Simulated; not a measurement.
## CH3Cl: single-point calculation

System: CH3Cl.
Method: wB97M-V/def2-SVP, RKS.

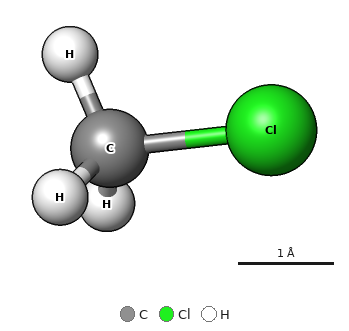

**Figure 1.** The input geometry (ball-and-stick view, seen at a tilt). Bond lengths as drawn: C–Cl 1.78 Å and C–H 1.09 Å.

Input file
```yaml
crystal:
  periodic: [false, false, false]
  atoms:
    - {symbol: C, position_ang: [0.235180, -0.908980, -1.741110]}
    - {symbol: Cl, position_ang: [1.601750, -1.260820, -0.663730]}
    - {symbol: H, position_ang: [-0.553030, -1.625700, -1.532360]}
    - {symbol: H, position_ang: [0.580000, -1.005740, -2.766120]}
    - {symbol: H, position_ang: [-0.105280, 0.102530, -1.542150]}
basis:
  gaussian: {orbitals: def2-SVP}
hamiltonian: {xc: {name: wB97M-V}}
```

Machine: 1 thread of Intel Xeon @ 2.50GHz (Skylake/Cascade Lake), 189 GiB of memory available, shared host.

Run as:
```bash
dft run molecule.yaml --threads 1 --pin off --max-ram 2610MiB --events-out events.jsonl --progress --plain --runs-dir runs
```

What the program printed
```
Functional definition: wB97M-V
  name "wB97M-V"
  parameter omega = 0.3/bohr
  parameter cx = 0.15
  parameter cx01 = 1.007
  parameter cx10 = 0.259
  parameter css00 = 0.443
  parameter css04 = -1.437
  parameter css10 = -4.535
  parameter css20 = -3.390
  parameter css43 = 4.278
  parameter cos00 = 1.000
  parameter cos10 = 1.358
  parameter cos20 = 2.924
  parameter cos21 = -8.812
  parameter cos60 = -1.390
  parameter cos61 = 9.142
  parameter b = 6.0
  parameter c = 0.01
  gx(w, u) = 1 - cx + cx01*u + cx10*w
  gss(w, u) = css00 + css04*u^4 + css10*w + css20*w^2 + css43*w^4*u^3
  gos(w, u) = cos00 + cos10*w + (cos20 + cos21*u)*w^2 + (cos60 + cos61*u)*w^6
  exchange = spin_sum(e_x_unif_sr(omega)*gx(b97_w, b97_u_x)) + cx*exact_x_sr(omega) + exact_x_lr(omega)
  correlation = spin_sum(e_c_pw_mod_same_spin*gss(b97_w, b97_u_same))
      + integral(e_c_pw_mod_opposite_spin*gos(b97_w_opposite, b97_u_opposite)) + vv10(b, c)
462 factors; integrals over basis functions are off by at most 1.3e-3 eV
123 factors; integrals over basis functions are off by at most 8.6e-6 eV
mean field evaluation 1: about -13601.7343 eV, gradient 1.6e1 eV
mean field evaluation 2: about -13602.1283 eV, gradient 9.1e0 eV
mean field evaluation 4: about -13602.3232 eV, gradient 2.6e-1 eV
mean field evaluation 8: about -13602.3254 eV, gradient 1.0e-2 eV
mean field -13602.32543677 eV, -499.8762398140 hartree, gradient 3.0e-5 eV, S^2 0.000000; 0 other end points of the search recorded, 0 dependent functions left out
reference -13602.32546119 eV, -499.8762407115 hartree; 13, 13 occupied and 34, 34 virtual orbitals, 462 factors
Total energy: -13602.32546119 eV, -499.8762407115 hartree
```

Summary

| quantity | value |
| --- | --- |
| outcome | converged |
| total energy | −499.876241 hartree |
| basis functions | 47 |
| SCF solution under orbital rotations | stable |
| wall time | 6.6 s (CPU time 3.9 s; the host was busy) |
| peak memory | 0.12 GiB |
